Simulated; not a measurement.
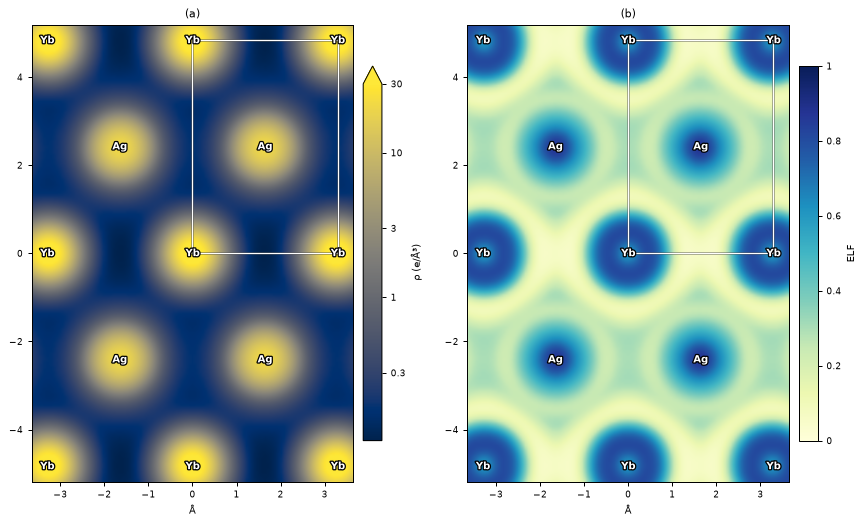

Figure 1: YbAg. (a) valence charge density (pseudo); (b) ELF on the (101̄) plane of the conventional cell.

Space group P4/mmm; a generated structure, not necessarily the stable one; built by placing these elements on a known structure type; computed pressure about 15 GPa in this cell; computed without spin polarisation; no Hubbard U on the f states and no spin–orbit coupling.

Theory: DFT PBEsol, scalar-relativistic, plane waves, PAW.

Core electrons are frozen (PAW), and the valence fields are smoothed inside the atomic spheres.

### Read the bonding off the picture.

- The plane passes through Yb and Ag nuclei.
- Yb–Ag (2.93 Å): the density is about 0.21 e/Å³ at the midpoint; the ELF is about 0.15 at the midpoint (no shared electron pair shows on this line).
- Yb–Yb (3.30 Å): ρ at the midpoint is about 0.1 e/Å³; the ELF is about 0.05 at the midpoint; no localised pair shows between them.
- Ag–Ag (3.30 Å): ρ is about 0.17 e/Å³ halfway; the ELF is about 0.30 at the midpoint: no shared electron pair shows on this line.
- Between the atoms the lowest density in this plane is 0.1 e/Å³.
- The features right at Yb and Ag lie inside the PAW spheres, where the map follows smoothed inner orbitals and isn't to be read closely.

The PBEsol single point behind this (2 atoms in its input) needed 11 s of wall time on 2 threads of Arm Neoverse V1, with a peak memory of 0.5 GiB. Command: `dft run input.yaml --threads 2 --pin off --max-ram 5120MiB --backend cpu --events-out ev --progress --plain --runs-dir out`. The host was shared with other jobs. The program was a development build.
